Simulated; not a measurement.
**Run report: SiH6O, geometry relaxation**

- system: SiH6O
- method: RKS PBE/cc-pVDZ

The input holds or restrains some coordinates. It belongs to a series of runs on one base structure; here: pulled along the bonds that form and break, towards end B. Figures and captions count atoms from 1; the log counts them from 0 in places.

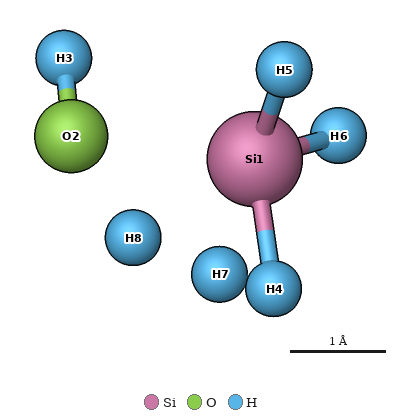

Fig. 1: The input geometry (ball-and-stick view, seen at a tilt; atoms are numbered from 1 in the order of the input).

Input:
```yaml
crystal:
  periodic: [false, false, false]
  atoms:
    - { symbol: Si, position_ang: [0.0, 0.0, 0.0] }
    - { symbol: O, position_ang: [0.0, 0.0, 2.03] }
    - { symbol: H, position_ang: [-0.9095, -0.2814, 2.3671] }
    - { symbol: H, position_ang: [1.3768, 0.0, -0.4862] }
    - { symbol: H, position_ang: [-0.6877, 1.1914, -0.4862] }
    - { symbol: H, position_ang: [-0.6877, -1.1914, -0.4862] }
    - { symbol: H, position_ang: [0.9186, -1.3949, 0.555] }
    - { symbol: H, position_ang: [0.7199, -1.0931, 1.4744] }
basis:
  gaussian: { orbitals: cc-pVDZ }
hamiltonian:
  xc: pbe
relax:
  f_tol: 0.15
  max_steps: 25
  restrain:
    - { distance: [0, 6], at: 1.46, k: 30.0 }
    - { distance: [7, 1], at: 1.01, k: 30.0 }
    - { distance: [0, 1], at: 2.88, k: 30.0 }
    - { distance: [7, 6], at: 1.86, k: 30.0 }
```

Run on 1 thread of AMD EPYC (Zen 3), 192 GiB of memory available, shared host.

Run as:
```bash
dft run input.yaml --threads 1 --pin off --max-ram 2048MiB --backend cpu --events-out ev --progress --plain --runs-dir out
```

Log:
```
The last accepted step is kept in [file] (removed where the run ends without a failure and the disk answers)
Engine: dft, x86_64-unknown-linux-gnu
Functional definition: PBE
  parameter kappa = 0.804
  parameter beta = 0.06672455060314922
  exchange = pbe_x(kappa = kappa, mu = beta*pi^2/3)
  correlation = pbe_c(beta = beta)
721 factors; their error is unknown
mean field evaluation 1: about -10008.7218 eV, gradient 4.8e1 eV
mean field evaluation 2: about -9978.0991 eV, gradient 1.3e2 eV
mean field evaluation 4: about -10013.0094 eV, gradient 4.8e0 eV
mean field evaluation 8: about -10013.0935 eV, gradient 4.7e-2 eV
mean field evaluation 16: about -10013.0715 eV, gradient 5.9e-5 eV
mean field -10013.07153038 eV, -367.9735916378 hartree, gradient 5.9e-5 eV, S^2 0.000000; 0 other end points of the search recorded, 0 dependent functions left out
the calculation of the forces begins
reference -10013.07156244 eV, -367.9735928159 hartree; 14, 14 occupied and 48, 48 virtual orbitals, 721 factors
relax step   1: F+E_penalty+E_count = -10013.07153038 eV  Δ(F+E_penalty+E_count) = +0.000e0 eV  max|allowed force component| = 2.360e0 eV/Å  E_restraint = 26.14198653 eV  max|allowed force component, restraints' pulls added| = 2.751e1 eV/Å  Δτ_max = 0.0000 Å  (23 SCF iters, accepted)
  distance Si 0 - H 6 = 1.7600 Å
  distance H 7 - O 1 = 1.4219 Å
  distance Si 0 - O 1 = 2.0300 Å
  distance H 7 - H 6 = 0.9879 Å
these checks for a lower state are left out or cut short: starts, cluster_reference, orbital_swaps, neighbouring_geometries, increment
721 factors; their error is unknown
mean field -10012.11248223 eV, -367.9383472685 hartree, gradient 5.0e-6 eV, S^2 0.000000; 0 other end points of the search recorded, 0 dependent functions left out
[... from here on the field's lines of each further geometry are left out, up to the last ...]
relax step   2: F+E_penalty+E_count = -10012.11248223 eV  Δ(F+E_penalty+E_count) = +9.590e-1 eV  max|allowed force component| = 2.588e0 eV/Å  E_restraint = 11.79662399 eV  max|allowed force component, restraints' pulls added| = 1.781e1 eV/Å  Δτ_max = 0.1949 Å  (33 SCF iters, accepted)
relax step   3: F+E_penalty+E_count = -10012.03969224 eV  Δ(F+E_penalty+E_count) = +7.279e-2 eV  max|allowed force component| = 2.328e0 eV/Å  E_restraint = 3.41275042 eV  max|allowed force component, restraints' pulls added| = 9.189e0 eV/Å  Δτ_max = 0.1948 Å  (32 SCF iters, accepted)
relax step   4: F+E_penalty+E_count = -10012.72411810 eV  Δ(F+E_penalty+E_count) = -6.844e-1 eV  max|allowed force component| = 2.195e0 eV/Å  E_restraint = 0.28406146 eV  max|allowed force component, restraints' pulls added| = 3.715e0 eV/Å  Δτ_max = 0.1944 Å  (31 SCF iters, accepted)
relax step   5: F+E_penalty+E_count = -10013.62726448 eV  Δ(F+E_penalty+E_count) = -9.031e-1 eV  max|allowed force component| = 1.736e0 eV/Å  E_restraint = 0.04909784 eV  max|allowed force component, restraints' pulls added| = 1.249e0 eV/Å  Δτ_max = 0.1948 Å  (26 SCF iters, accepted)
relax step   6: F+E_penalty+E_count = -10014.29169563 eV  Δ(F+E_penalty+E_count) = -6.644e-1 eV  max|allowed force component| = 1.141e0 eV/Å  E_restraint = 0.01210326 eV  max|allowed force component, restraints' pulls added| = 6.540e-1 eV/Å  Δτ_max = 0.1969 Å  (24 SCF iters, accepted)
relax step   7: F+E_penalty+E_count = -10014.67661073 eV  Δ(F+E_penalty+E_count) = -3.849e-1 eV  max|allowed force component| = 1.065e0 eV/Å  E_restraint = 0.01078039 eV  max|allowed force component, restraints' pulls added| = 9.600e-1 eV/Å  Δτ_max = 0.1950 Å  (24 SCF iters, accepted)
relax step   8: F+E_penalty+E_count = -10014.76553765 eV  Δ(F+E_penalty+E_count) = -8.893e-2 eV  max|allowed force component| = 1.186e0 eV/Å  E_restraint = 0.01748672 eV  max|allowed force component, restraints' pulls added| = 1.142e0 eV/Å  Δτ_max = 0.1950 Å  (28 SCF iters, accepted)
relax step   9: F+E_penalty+E_count = -10014.77722445 eV  Δ(F+E_penalty+E_count) = -1.169e-2 eV  max|allowed force component| = 1.118e0 eV/Å  E_restraint = 0.01216652 eV  max|allowed force component, restraints' pulls added| = 1.020e0 eV/Å  Δτ_max = 0.1527 Å  (25 SCF iters, accepted)
relax step  10: F+E_penalty+E_count = -10014.84749728 eV  Δ(F+E_penalty+E_count) = -7.027e-2 eV  max|allowed force component| = 7.503e-1 eV/Å  E_restraint = 0.01276689 eV  max|allowed force component, restraints' pulls added| = 4.427e-1 eV/Å  Δτ_max = 0.2000 Å  (28 SCF iters, accepted)
relax step  11: F+E_penalty+E_count = -10014.90167726 eV  Δ(F+E_penalty+E_count) = -5.418e-2 eV  max|allowed force component| = 6.743e-1 eV/Å  E_restraint = 0.01084418 eV  max|allowed force component, restraints' pulls added| = 4.212e-1 eV/Å  Δτ_max = 0.1999 Å  (24 SCF iters, accepted)
relax step  12: F+E_penalty+E_count = -10014.95382479 eV  Δ(F+E_penalty+E_count) = -5.215e-2 eV  max|allowed force component| = 6.749e-1 eV/Å  E_restraint = 0.01100105 eV  max|allowed force component, restraints' pulls added| = 2.142e-1 eV/Å  Δτ_max = 0.1998 Å  (24 SCF iters, accepted)
relax step  13: F+E_penalty+E_count = -10014.98314444 eV  Δ(F+E_penalty+E_count) = -2.932e-2 eV  max|allowed force component| = 5.496e-1 eV/Å  E_restraint = 0.01112331 eV  max|allowed force component, restraints' pulls added| = 1.777e-1 eV/Å  Δτ_max = 0.2000 Å  (24 SCF iters, accepted)
relax step  14: F+E_penalty+E_count = -10015.00437417 eV  Δ(F+E_penalty+E_count) = -2.123e-2 eV  max|allowed force component| = 5.590e-1 eV/Å  E_restraint = 0.01114424 eV  max|allowed force component, restraints' pulls added| = 1.025e-1 eV/Å  Δτ_max = 0.2000 Å  (24 SCF iters, accepted)
relax step  15: F+E_penalty+E_count = -10014.99904909 eV  Δ(F+E_penalty+E_count) = +5.325e-3 eV  max|allowed force component| = 1.110e0 eV/Å  E_restraint = 0.01088678 eV  max|allowed force component, restraints' pulls added| = 9.101e-1 eV/Å  Δτ_max = 0.1968 Å  (24 SCF iters, rejected (line search))
relax step  16: F+E_penalty+E_count = -10015.01160729 eV  Δ(F+E_penalty+E_count) = -7.233e-3 eV  max|allowed force component| = 5.275e-1 eV/Å  E_restraint = 0.01097807 eV  max|allowed force component, restraints' pulls added| = 8.723e-2 eV/Å  Δτ_max = 0.0942 Å  (25 SCF iters, accepted)
relax step  17: F+E_penalty+E_count = -10015.01514705 eV  Δ(F+E_penalty+E_count) = -3.540e-3 eV  max|allowed force component| = 6.130e-1 eV/Å  E_restraint = 0.01084852 eV  max|allowed force component, restraints' pulls added| = 2.938e-1 eV/Å  Δτ_max = 0.0973 Å  (25 SCF iters, accepted)
the calculation of the forces begins
reference -10015.01917046 eV, -368.0451660905 hartree; 14, 14 occupied and 48, 48 virtual orbitals, 721 factors
relax step  18: F+E_penalty+E_count = -10015.01913769 eV  Δ(F+E_penalty+E_count) = -3.991e-3 eV  max|allowed force component| = 5.664e-1 eV/Å  E_restraint = 0.01129270 eV  max|allowed force component, restraints' pulls added| = 1.644e-2 eV/Å  Δτ_max = 0.0830 Å  (23 SCF iters, accepted)
```

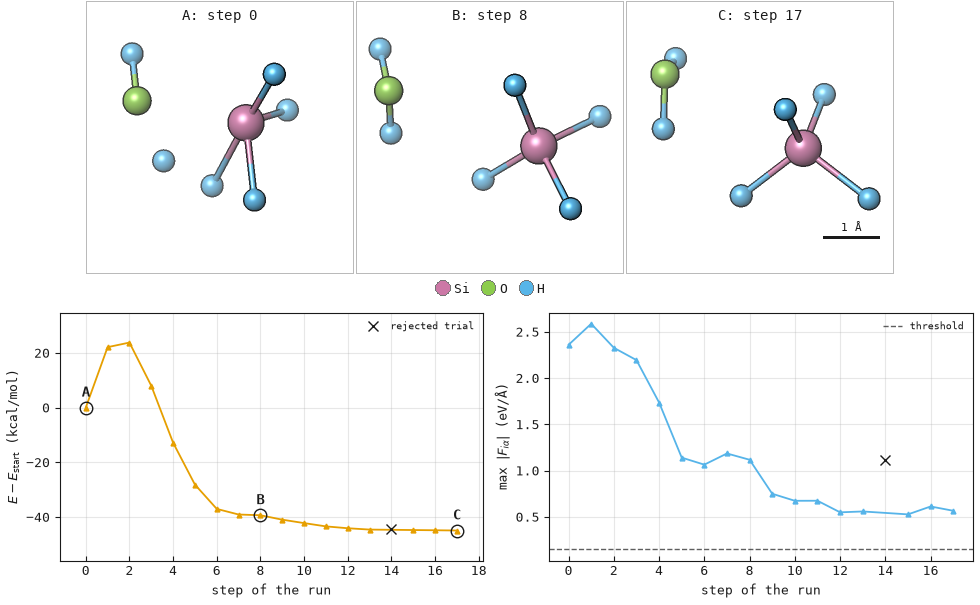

Fig. 2: Frames of the restrained relaxation (ball-and-stick view, seen at a tilt) above the curves, on which the letters mark them (the first geometry is step 0 here and step 1 in the log).

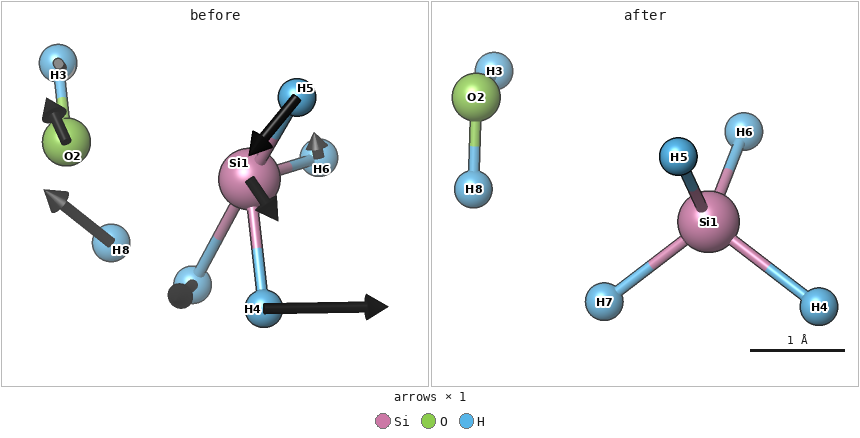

Fig. 3: Before (left) and after (right) the restrained relaxation, at one scale (ball-and-stick view, seen at a tilt). The black arrows give the displacements, at true length. H4 moves most after the best rigid fit: 1.37 Å. Largest moves by element: H 1.37 Å, O 0.61 Å, Si 0.56 Å. Distances before and after: O2–H8 1.422 → 0.992 Å, Si1–H7 1.760 → 1.480 Å, Si1–H4 1.460 → 1.514 Å, Si1–H5 1.459 → 1.501 Å. New bonds form: O2–H8 (1.42 → 0.99 Å). Among the angles that change: H5–Si1–H7 176.6° → 111.3°, H4–Si1–H7 67.2° → 106.8°, H6–Si1–H7 72.8° → 110.3°. The energy falls by 44.9 kcal/mol in 17 geometry steps. Largest force component: 2.4 eV/Å at the start, 0.57 eV/Å at the end. The line search rejected the trial step at point 14 (counted from 0) and went back. (Atoms are counted from 1 in the order of the input.)

```
  distance Si 0 - H 6 = 1.4796 Å
  distance H 7 - O 1 = 0.9918 Å
  distance Si 0 - O 1 = 2.8842 Å
  distance H 7 - H 6 = 1.8646 Å
721 factors; their error is unknown
mean field -10015.01913769 eV, -368.0451648862 hartree, gradient 2.5e-5 eV, S^2 0.000000; 1 other end points of the search recorded, 0 dependent functions left out
the calculation of the forces begins
reference -10015.01917046 eV, -368.0451660905 hartree; 14, 14 occupied and 48, 48 virtual orbitals, 721 factors
Total energy: -10015.01917046 eV, -368.0451660905 hartree
Atom 0 at     0.370525    -0.219504    -0.373945 Å, force    -0.330388     0.226812    -0.516220 eV/Å
Atom 1 at    -0.516273    -0.145597     2.369580 Å, force     0.463103    -0.186544     0.041049 eV/Å
Atom 2 at    -1.066526    -0.954504     2.361225 Å, force     0.000811    -0.012974    -0.007355 eV/Å
Atom 3 at     1.044550    -0.363577    -1.722216 Å, force    -0.003581     0.000280     0.009535 eV/Å
Atom 4 at     0.125810     1.239031    -0.115178 Å, force     0.002097    -0.003905    -0.001555 eV/Å
Atom 5 at    -0.911908    -1.007466    -0.420823 Å, force     0.004609     0.003431     0.007140 eV/Å
Atom 6 at     1.291486    -0.797326     0.629577 Å, force     0.429713    -0.249777     0.274461 eV/Å
Atom 7 at     0.392735    -0.520457     2.239680 Å, force    -0.566363     0.222676     0.192946 eV/Å
Dipole moment:     0.024472    -0.322592     0.086581 e Å
```

Trajectory as extended XYZ (Å, eV, eV/Å), 13 of the 18 frames kept, from step=1 to step=18:
```
8
Properties=species:S:1:pos:R:3:forces:R:3 step=1 energy=-10013.07153
Si    0.0000    0.0000    0.0000    0.2380  -0.5360   2.2029
O     0.0000    0.0000    2.0300   -1.3819   0.6998  -1.4021
H    -0.9095   -0.2814    2.3671    0.9588   0.3726  -0.4921
H     1.3768    0.0000   -0.4862    0.6535   0.7320  -0.6690
H    -0.6877    1.1914   -0.4862   -0.6537   1.0772   0.2463
H    -0.6877   -1.1914   -0.4862   -0.7639  -0.4250  -0.5740
H     0.9186   -1.3949    0.5550    0.5648  -0.9283   2.3601
H     0.7199   -1.0931    1.4744    0.3844  -0.9922  -1.6721
8
Properties=species:S:1:pos:R:3:forces:R:3 step=2 energy=-10012.11248
Si    0.0331   -0.0497   -0.1089    0.3780  -0.4023   1.8472
O     0.0293   -0.0384    2.1558    0.2738  -0.3811  -1.9643
H    -0.9118   -0.2814    2.3699    0.5536  -0.2354  -0.0716
H     1.3978    0.0074   -0.5020    1.3928   1.0115  -1.4637
H    -0.6912    1.1970   -0.4835   -0.4362   0.6801   0.6969
H    -0.7013   -1.2073   -0.5002   -1.3169  -0.8204  -1.1796
H     0.9179   -1.3946    0.4019    0.1646  -0.5000   2.5876
H     0.6566   -1.0023    1.6349   -1.0099   0.6476  -0.4524
8
Properties=species:S:1:pos:R:3:forces:R:3 step=4 energy=-10012.72412
Si    0.1185   -0.1742   -0.3622   -0.2950   0.4872   0.6937
O     0.0821   -0.0982    2.4194   -0.8582   0.8567   0.2388
H    -0.8855   -0.3077    2.3754    0.6411  -0.0937   0.0607
H     1.5024    0.0743   -0.6485    1.1647   0.8774  -2.0063
H    -0.6815    1.1790   -0.4077    0.3998  -0.6636   0.9210
H    -0.7950   -1.2608   -0.6247   -1.1401  -0.5561  -1.7749
H     0.8765   -1.3486    0.2621   -0.0319  -0.2224   2.1950
H     0.5129   -0.8331    1.9541    0.1197  -0.6856  -0.3280
8
Properties=species:S:1:pos:R:3:forces:R:3 step=5 energy=-10013.62726
Si    0.1493   -0.2161   -0.3634    0.0915  -0.0095  -0.1837
O     0.0563   -0.0665    2.4907   -0.1397   0.0931  -0.1273
H    -0.8914   -0.3054    2.3938    0.1790  -0.0496   0.1035
H     1.5404    0.1326   -0.8305   -0.2335   0.3118  -1.2491
H    -0.6422    1.1148   -0.3187    0.3360  -0.5365   0.7844
H    -0.8508   -1.2669   -0.7893   -0.1093   0.2986  -1.1571
H     0.8581   -1.3386    0.3307   -0.0007  -0.1272   1.7364
H     0.5106   -0.8233    2.0545   -0.1233   0.0193   0.0928
8
Properties=species:S:1:pos:R:3:forces:R:3 step=7 energy=-10014.67661
Si    0.2138   -0.3013   -0.3917   -0.1634   0.2968  -0.7670
O     0.0050    0.0309    2.4723    0.2870  -1.0649   0.0914
H    -0.9158   -0.3119    2.4505    0.0753   0.1624   0.0820
H     1.4246    0.1359   -1.2005   -0.2714  -0.0697  -0.2080
H    -0.5436    0.9691   -0.0335    0.2288  -0.3610   0.2217
H    -0.7846   -1.1741   -1.1414    0.2004   0.1898  -0.2061
H     0.8265   -1.2969    0.5223    0.0919  -0.1585   0.5146
H     0.5045   -0.8212    2.2900   -0.4486   1.0050   0.2713
8
Properties=species:S:1:pos:R:3:forces:R:3 step=8 energy=-10014.76554
Si    0.2493   -0.3348   -0.4200   -0.3277   0.5044  -0.8969
O    -0.0588    0.0773    2.4355   -0.9290  -1.1858   0.6550
H    -0.9539   -0.3447    2.6389    1.0846   0.6476  -0.2235
H     1.3734    0.1038   -1.3357   -0.0200  -0.0176   0.0334
H    -0.4642    0.8943    0.1000    0.1801  -0.2511  -0.0981
H    -0.7251   -1.1230   -1.2762    0.0335   0.0197   0.0665
H     0.8309   -1.2986    0.5396    0.2098  -0.3014   0.3053
H     0.4788   -0.7437    2.2858   -0.2313   0.5841   0.1584
8
Properties=species:S:1:pos:R:3:forces:R:3 step=9 energy=-10014.77722
Si    0.2552   -0.3200   -0.4544   -0.2004   0.3039  -0.7490
O    -0.1011    0.0487    2.3924   -0.7805  -1.1178   0.9208
H    -0.9346   -0.3535    2.7901    0.9152   0.5829  -0.4388
H     1.3930    0.0957   -1.3567    0.0027  -0.0108  -0.0653
H    -0.4440    0.9133    0.0375    0.0783  -0.0621  -0.0170
H    -0.7207   -1.1312   -1.2787    0.0038   0.0123   0.0001
H     0.8285   -1.2533    0.5392    0.2434  -0.3075   0.2627
H     0.4541   -0.7691    2.2984   -0.2626   0.5991   0.0867
8
Properties=species:S:1:pos:R:3:forces:R:3 step=11 energy=-10014.90168
Si    0.3408   -0.2549   -0.4944   -0.2755   0.1246  -0.5726
O    -0.3903   -0.1291    2.2965    0.2679  -0.6743   0.5385
H    -0.9820   -0.5159    2.9838    0.1465   0.1443  -0.2579
H     1.3193   -0.0666   -1.6381   -0.0811  -0.0206   0.0150
H    -0.1826    1.0832   -0.0683    0.0810   0.0371   0.0015
H    -0.8008   -1.1224   -0.9807    0.0607   0.0645   0.0377
H     1.0515   -0.9959    0.5698    0.4258  -0.2345   0.1990
H     0.3744   -0.7677    2.2992   -0.6254   0.5589   0.0388
8
Properties=species:S:1:pos:R:3:forces:R:3 step=12 energy=-10014.95383
Si    0.3696   -0.2450   -0.4588   -0.2656   0.2295  -0.6749
O    -0.5062   -0.1456    2.2919    0.4075  -0.4738   0.2454
H    -1.0173   -0.6661    2.9499    0.0445   0.0830  -0.1986
H     1.2281   -0.1673   -1.7072   -0.0524  -0.0032   0.0338
H    -0.0372    1.1472   -0.0753    0.0467  -0.0010   0.0308
H    -0.8321   -1.0931   -0.7855    0.0072   0.0011   0.0657
H     1.2054   -0.9118    0.5634    0.3640  -0.2370   0.3280
H     0.3201   -0.6877    2.1896   -0.5520   0.4015   0.1697
8
Properties=species:S:1:pos:R:3:forces:R:3 step=14 energy=-10015.00437
Si    0.3780   -0.2254   -0.4129   -0.3299   0.2354  -0.4947
O    -0.5066   -0.1390    2.3293    0.3664  -0.3113   0.1132
H    -1.0979   -0.8668    2.6185    0.1019   0.0683  -0.1025
H     1.1042   -0.2963   -1.7403   -0.0157  -0.0107   0.0134
H     0.0881    1.2159   -0.1069   -0.0028  -0.0054  -0.0118
H    -0.8809   -1.0441   -0.5279    0.0153   0.0120   0.0115
H     1.2836   -0.8111    0.6002    0.4238  -0.2598   0.2755
H     0.3619   -0.6028    2.2080   -0.5590   0.2716   0.1955
8
Properties=species:S:1:pos:R:3:forces:R:3 step=15 energy=-10014.99905 accepted=F
Si    0.3719   -0.2240   -0.3841   -0.3468   0.2164  -0.5429
O    -0.4943   -0.1231    2.3647   -0.2763  -1.1101   0.1170
H    -1.0984   -0.9249    2.4305    0.7643   0.9101  -0.1004
H     1.0667   -0.3299   -1.7281   -0.0313  -0.0028   0.0379
H     0.1025    1.2252   -0.0977    0.0110  -0.0092  -0.0105
H    -0.9005   -1.0309   -0.4613    0.0377   0.0314   0.0148
H     1.2888   -0.8160    0.6143    0.4315  -0.2496   0.2853
H     0.3935   -0.5459    2.2295   -0.5901   0.2137   0.1988
8
Properties=species:S:1:pos:R:3:forces:R:3 step=17 energy=-10015.01515
Si    0.3700   -0.2239   -0.3873   -0.2944   0.2425  -0.4886
O    -0.5047   -0.1331    2.3597    0.3095  -0.4970   0.0703
H    -1.0847   -0.9262    2.4371    0.1987   0.2455  -0.0474
H     1.0667   -0.3358   -1.7274   -0.0194  -0.0123   0.0079
H     0.1103    1.2280   -0.1077   -0.0065  -0.0008  -0.0089
H    -0.9028   -1.0249   -0.4589    0.0020   0.0052   0.0073
H     1.2867   -0.8053    0.6188    0.4232  -0.2566   0.2671
H     0.3890   -0.5483    2.2336   -0.6130   0.2733   0.1923
8
Properties=species:S:1:pos:R:3:forces:R:3 step=18 energy=-10015.01914
Si    0.3705   -0.2195   -0.3739   -0.3304   0.2268  -0.5162
O    -0.5163   -0.1456    2.3696    0.4631  -0.1865   0.0410
H    -1.0665   -0.9545    2.3612    0.0008  -0.0130  -0.0074
H     1.0446   -0.3636   -1.7222   -0.0036   0.0003   0.0095
H     0.1258    1.2390   -0.1152    0.0021  -0.0039  -0.0016
H    -0.9119   -1.0075   -0.4208    0.0046   0.0034   0.0071
H     1.2915   -0.7973    0.6296    0.4297  -0.2498   0.2745
H     0.3927   -0.5205    2.2397   -0.5664   0.2227   0.1929
```

Summary:

| quantity | value |
| --- | --- |
| outcome | converged under the restraints of the input |
| total energy | −10015.0192 eV |
| mean-field energy | −10015.0192 eV |
| largest force (length of the vector) at the end, held atoms and coordinates included | 0.654 eV/Å |
| wall time | 22 s |
| peak memory | 0.12 GiB |
